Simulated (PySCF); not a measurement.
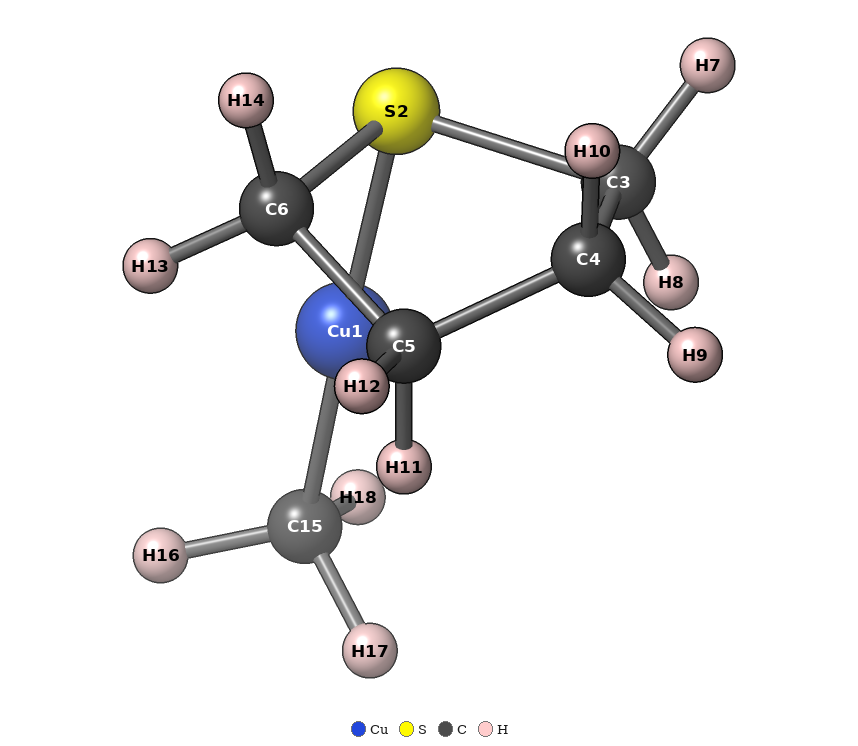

Distant atoms are faded towards the background colour. The species is neutral and a spin singlet. Computed geometry: PBE0-D3(BJ)/def2-SVP optimisation. No frequency run is at hand to confirm it as a minimum.

**How is the 5-membered ring S2–C3–C4–C5–C6 puckered?**

It is between envelope and twist. The Cremer–Pople amplitude Q is 0.44 Å.

**Give the torsion angles round the ring, beginning with the bond from its second to its third atom.**

32°, −49°, 42°, −20°, −7°.

Run time: a run of the PBE0-D3(BJ)/def2-SVP geometry optimisation behind this (18 atoms in its input) took 1.9 min on one thread of Intel Xeon 6975P-C, with a peak memory of 0.87 GiB. The host was shared, so the time is rough.
